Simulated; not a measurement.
# Ti3ZnCu3: a trial structure relaxed

The task: take a trial cell of Ti3ZnCu3 to zero force and stress.

Method: DFT PBE, scalar-relativistic, plane waves, PAW.

## 1. The system as given

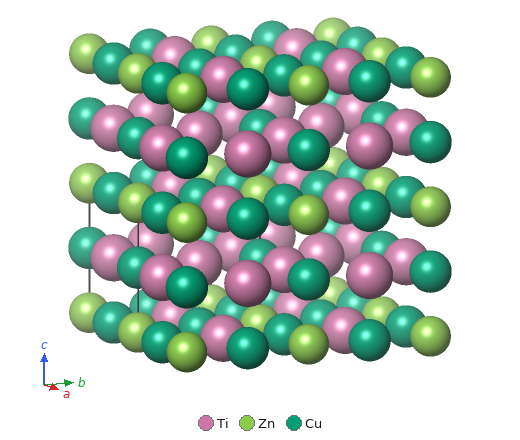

Start, viewed slightly off an axis; titanium pink, zinc green, copper teal. 2×2×2 cells are drawn. Atoms on the faces are drawn again on the opposite ones.

Structure file:

```
CELL_PARAMETERS angstrom
4.61831 0.00000 0.00000
0.00000 4.61831 0.00000
0.00000 0.00000 4.61831
ATOMIC_POSITIONS crystal
Ti 0.00000 0.50000 0.50000
Ti 0.50000 0.00000 0.50000
Ti 0.50000 0.50000 0.00000
Zn 0.00000 0.00000 0.00000
Cu 0.50000 0.00000 0.00000
Cu 0.00000 0.50000 0.00000
Cu 0.00000 0.00000 0.50000
```

Recipe of the guess: species swapped into a database cell of Ca3PCl3 (Pm-3m, No. 221), with Cu on the Ca sites, Zn on the P sites and Ti on the Cl sites. Its size is a rough estimate.

## 2. A first look at the guess

Input file input.yaml:

```yaml
crystal:
  lattice:
    - [4.61830741, 0.0, 0.0]
    - [0.0, 4.61830741, 0.0]
    - [0.0, 0.0, 4.61830741]
  atoms:
    - { symbol: Ti, position: [0.0, 0.5, 0.5] }
    - { symbol: Ti, position: [0.5, 0.0, 0.5] }
    - { symbol: Ti, position: [0.5, 0.5, 0.0] }
    - { symbol: Zn, position: [0.0, 0.0, 0.0] }
    - { symbol: Cu, position: [0.5, 0.0, 0.0] }
    - { symbol: Cu, position: [0.0, 0.5, 0.0] }
    - { symbol: Cu, position: [0.0, 0.0, 0.5] }
basis:
  ecutwfc: 420
kpoints:
  mp_grid: { grid: [4, 4, 4] }
hamiltonian:
  xc: pbe
scf:
  occupations: { method: gaussian, width: 0.1 }
  lower_state_search: "off"
output:
  forces: true
  stress: true
  eigenvalues: true
```

The run is started by

```bash
$ dft run input.yaml --threads 1 --pin off --max-ram 2048MiB --backend cpu --events-out ev --progress --plain --runs-dir out
```

What it wrote, shortened:

```text
[...]
SCF converged after 9 iterations
Free energy (F): -30688.180897 eV
[...]
E sigma→0 (E₀):  -30688.165793 eV
Entropy (-TS):   -0.030209 eV (-4.316 meV/atom)
Fermi energy:    15.184058 eV
[...]
--- Forces (eV/Å), atoms counted from 1 ---
  atom   1  Ti     0.00000000    -0.00000000    -0.00000000
  atom   2  Ti     0.00000000    -0.00000000     0.00000000
  atom   3  Ti     0.00000000    -0.00000000     0.00000000
  atom   4  Zn    -0.00000000     0.00000000     0.00000000
  atom   5  Cu    -0.00000000    -0.00000000     0.00000000
  atom   6  Cu     0.00000000    -0.00000000    -0.00000000
  atom   7  Cu     0.00000000     0.00000000     0.00000000
[...]
--- Stress (GPa, compression-positive) ---
       27.903178       0.000000      -0.000000
        0.000000      27.903178       0.000000
        0.000000       0.000000      27.903178
  P = ⅓ Tr σ = 27.9032 GPa (279.032 kbar)
--- Band table (eV; the first three rows and the last of 10) ---
[...]
```

Run time: 5.4 s. Hardware: 1 thread of Arm Neoverse V1, shared host; peak memory 0.4 GiB.

Read-out: pressure 27.9 GPa, largest force 0.00 eV/Å, gap on this mesh none (metal). A guess like this is first relaxed loosely on the coarse mesh.

[end of part 1 of 3]
